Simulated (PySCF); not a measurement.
| atom | x (Å) | y (Å) | z (Å) |
| --- | --- | --- | --- |
| C | -2.7164 | -0.7204 | -0.6815 |
| B | -1.7111 | 0.0776 | 0.2313 |
| C | -1.6389 | 1.6427 | 0.0727 |
| Si | -0.5514 | -0.8682 | 1.5067 |
| C | 0.8761 | -1.7369 | 0.5468 |
| Si | 1.7200 | -0.6948 | -0.7857 |
| C | 2.3912 | 0.8915 | 0.0675 |
| C | 2.8045 | 1.8433 | -0.9075 |
| N | 3.1158 | 2.5916 | -1.7166 |
| H | -2.3881 | -1.7285 | -0.9298 |
| H | -3.6502 | -0.8380 | -0.1264 |
| H | -2.9770 | -0.2109 | -1.6080 |
| H | -0.8245 | 1.8723 | -0.6193 |
| H | -2.5333 | 2.0909 | -0.3579 |
| H | -1.4057 | 2.1728 | 0.9950 |
| H | 0.1150 | -0.0207 | 2.5224 |
| H | -1.1860 | -1.9326 | 2.3118 |
| H | 1.6147 | -2.0943 | 1.2631 |
| H | 0.4706 | -2.6267 | 0.0677 |
| H | 0.7574 | -0.2908 | -1.8188 |
| H | 2.8520 | -1.3818 | -1.4208 |
| H | 3.2416 | 0.6469 | 0.7048 |
| H | 1.6191 | 1.3419 | 0.6925 |

Geometry: GFN2-xTB.

The calculation used PySCF, PBE0/pcSseg-1, SCF density, gas phase, non-relativistic.

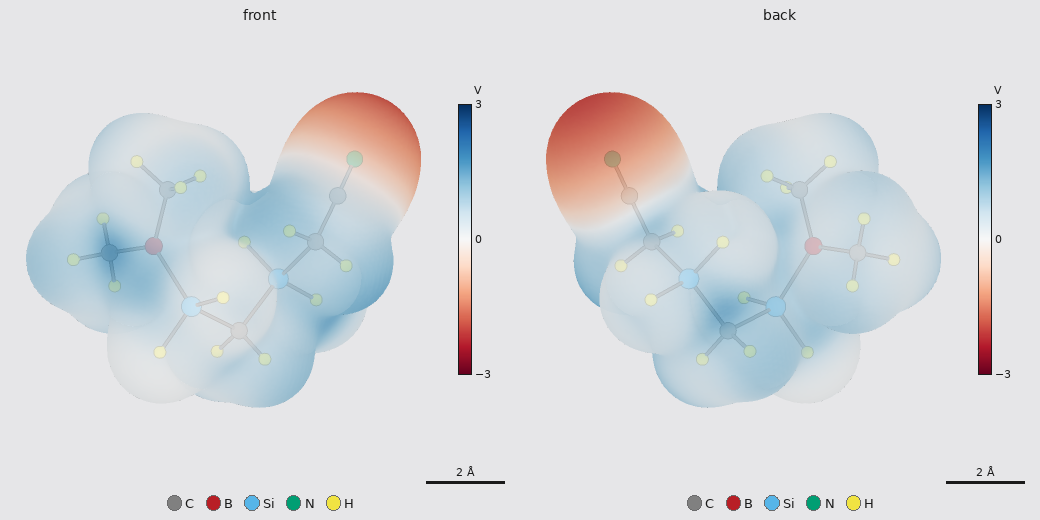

C5H14BNSi2 (SMILES CB(C)[SiH2]C[SiH2]CC#N). The molecular electrostatic potential painted on the density surface at 0.002 e/bohr³, seen from the front and from behind; red is negative and blue positive.

**Describe the electrostatic potential map.**

The most negative region (about −2.0 V) lies over N9, the most positive (about +1.5 V) over B2 and Si6. N9 is a likely acceptor of a hydrogen bond.

Timing: the PBE0/pcSseg-1 NMR shielding run behind this (23 atoms in its input) took 64 s of wall time on one thread of Arm Neoverse V2, with a peak memory of 1.1 GiB. The host was shared with other jobs.
